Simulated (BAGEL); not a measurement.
# HF/6-31G(d) (density fitting with qzvpp-jkfit, spherical functions) run of BH3 (borane)

Aim: the energy change on altering one bond length of BH3 (borane) at HF/6-31G* (density fitting with qzvpp-jkfit, spherical functions), from 2 runs. 

The results are computed with BAGEL 1.2.2.

15 further runs of the same task are left out: 15 set aside as unsound or not needed.

## Step 1: The structure to begin with

BH3: 4 atoms, total charge 0, spin state singlet. As SMILES, `B`. The shape is that of a PBE0-D4/def2-TZVP optimisation.

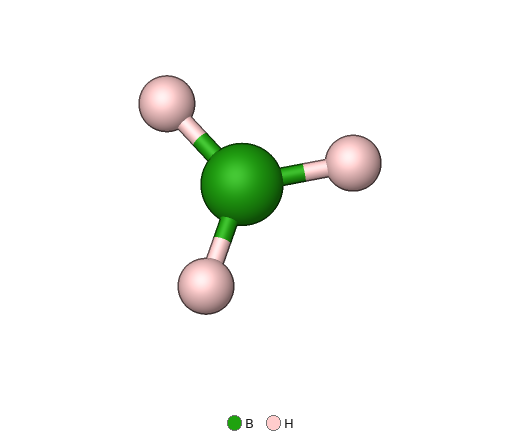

The structure, seen from a chosen angle (boron green, hydrogen pink).

## Step 2: A single-point energy at HF/6-31G(d) (density fitting with qzvpp-jkfit, spherical functions)

calc.json

```json
{ "bagel" : [

{
  "title" : "molecule",
  "basis" : "6-31gs.json",
  "df_basis" : "qzvpp-jkfit",
  "angstrom" : "true",
  "geometry" : [
    { "atom" : "B", "xyz" : [       0.013900,      -0.015100,      -0.005100 ] },
    { "atom" : "H", "xyz" : [       0.982200,       0.381700,       0.568800 ] },
    { "atom" : "H", "xyz" : [      -0.276200,      -1.171800,       0.043000 ] },
    { "atom" : "H", "xyz" : [      -0.664400,       0.744900,      -0.626900 ] }
  ]
},

{ "title" : "hf" },

{ "title" : "print", "file" : "orbitals.molden", "orbitals" : "true" }

]}
```

The basis set 6-31G* is read from a file made from the Basis Set Exchange's data (not shown).

The run is started by

```console
$ BAGEL_NUM_THREADS=1 BAGEL calc.json > calc.out
```

Output:

```text
* using 1 threads per process

  ===============================================================
  ===============================================================

  *** Geometry ***

  { "atom" : "B", "xyz" : [      0.026267,     -0.028535,     -0.009638 ] },
  { "atom" : "H", "xyz" : [      1.856089,      0.721308,      1.074876 ] },
  { "atom" : "H", "xyz" : [     -0.521942,     -2.214381,      0.081258 ] },
  { "atom" : "H", "xyz" : [     -1.255534,      1.407657,     -1.184669 ] },

  Number of auxiliary basis functions:      129

  Since a DF basis is specified, we compute 2- and 3-index integrals:
    o Being stored without compression. Storage requirement is 0.000 GB

  Number of basis functions:       20
  Number of electrons      :        8

    * METHOD: MOLECULE                             0.01

  *** RHF ***

  === Nuclear Repulsion ===
     7.4188382348

      * DIIS with orbital gradients will be used.

  === RHF iteration (6-31gs.json) ===
      0        -26.37326870          0.01943365           0.00
      1        -26.38822751          0.00460979           0.00
      2        -26.38929472          0.00025831           0.00
      3        -26.38930118          0.00004554           0.00
      4        -26.38930136          0.00000526           0.00
      5        -26.38930136          0.00000040           0.00
      6        -26.38930136          0.00000006           0.00
      7        -26.38930136          0.00000001           0.00
    * SCF iteration converged.

    * Permanent dipole moment:
           (   -0.000033,     0.000020,     0.000079) a.u.

    * METHOD: HF                                   0.02

    * METHOD: PRINT                                0.00

  ===============================================================
```

It took 0.16 s on 1 thread of Arm Neoverse V2, shared host.

## Step 3: The distorted shape at the same level

input.json

```json
{ "bagel": [

{
  "title": "molecule",
  "basis": "6-31gs.json",
  "df_basis": "qzvpp-jkfit",
  "angstrom": true,
  "geometry": [
    { "atom": "B", "xyz": [       0.158940,       0.563211,      -0.029148 ] },
    { "atom": "H", "xyz": [       1.127240,       0.960011,       0.544752 ] },
    { "atom": "H", "xyz": [      -0.276200,      -1.171800,       0.043000 ] },
    { "atom": "H", "xyz": [      -0.519360,       1.323211,      -0.650948 ] }
  ]
},

{
  "title": "hf"
},

{
  "title": "print",
  "file": "orbitals.molden",
  "orbitals": true
}

]}
```

The basis set 6-31G* is read from a file made from the Basis Set Exchange's data (not shown).

The run is started by

```console
$ BAGEL_NUM_THREADS=1 BAGEL input.json > input.out
```

Output:

```text
* using 1 threads per process

  ===============================================================
  ===============================================================

  *** Geometry ***

  { "atom" : "B", "xyz" : [      0.300353,      1.064315,     -0.055082 ] },
  { "atom" : "H", "xyz" : [      2.130175,      1.814158,      1.029432 ] },
  { "atom" : "H", "xyz" : [     -0.521942,     -2.214381,      0.081258 ] },
  { "atom" : "H", "xyz" : [     -0.981448,      2.500506,     -1.230113 ] },

  Number of auxiliary basis functions:      129

  Since a DF basis is specified, we compute 2- and 3-index integrals:
    o Being stored without compression. Storage requirement is 0.000 GB

  Number of basis functions:       20
  Number of electrons      :        8

    * METHOD: MOLECULE                             0.01

  *** RHF ***

  === Nuclear Repulsion ===
     6.5748026544

      * DIIS with orbital gradients will be used.

  === RHF iteration (6-31gs.json) ===
      0        -26.29454807          0.01927655           0.00
      1        -26.31185223          0.00542689           0.00
      2        -26.31352340          0.00050653           0.00
      3        -26.31354099          0.00011008           0.00
      4        -26.31354180          0.00001189           0.00
      5        -26.31354182          0.00000188           0.00
      6        -26.31354182          0.00000015           0.00
      7        -26.31354182          0.00000002           0.00
      8        -26.31354182          0.00000000           0.00
    * SCF iteration converged.

    * Permanent dipole moment:
           (   -0.105105,    -0.418976,     0.017483) a.u.

    * METHOD: HF                                   0.02

    * METHOD: PRINT                                0.00

  ===============================================================
```

It took 0.16 s on 1 thread of Arm Neoverse V2, shared host.

## Step 4: Results

Level: HF/6-31G* (density fitting with qzvpp-jkfit, spherical functions).

```
                                                         quantity         value
                                        first shape: total energy  -26.38930 Eh
                                       first shape: dipole moment        0.00 D
                                         first shape: HOMO energy     -13.50 eV
                                         first shape: LUMO energy       2.41 eV
                                       first shape: HOMO–LUMO gap      15.91 eV
                                    distorted shape: total energy  -26.31354 Eh
                                   distorted shape: dipole moment        1.10 D
                                     distorted shape: HOMO energy     -11.00 eV
                                     distorted shape: LUMO energy       2.03 eV
                                   distorted shape: HOMO–LUMO gap      13.03 eV
energy change with the B1–H3 bond stretched from 1.193 to 1.790 Å      2.062 eV
```

With the B1–H3 bond stretched from 1.193 to 1.790 Å the energy rises by 2.06 eV (48 kcal/mol). The first shape isn't relaxed at this level, so the change isn't measured from a minimum.
